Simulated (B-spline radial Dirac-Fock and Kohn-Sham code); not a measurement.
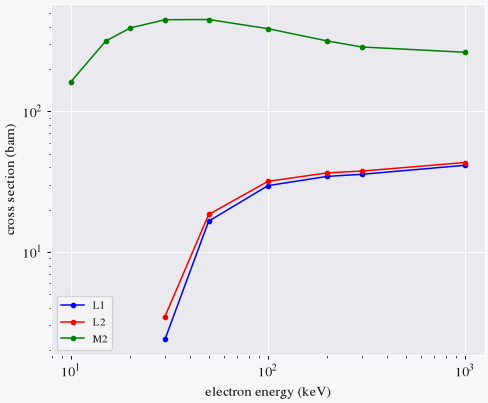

Inner-shell ionisation cross sections by electron impact. System: atomic Es. Level of theory: the relativistic binary-encounter-Bethe model (direct ionisation alone); calculated with a radial B-spline solver. The model is low by up to a factor of two for deep shells of heavy atoms.

What are the binding energy and the largest computed cross section of L1?

Answer. 27.01 keV; 41.4 b at 1.0 MeV.

Which of the subshells shown has the largest cross section?

Answer. M2 (3p1/2): 451 b near 50 keV.
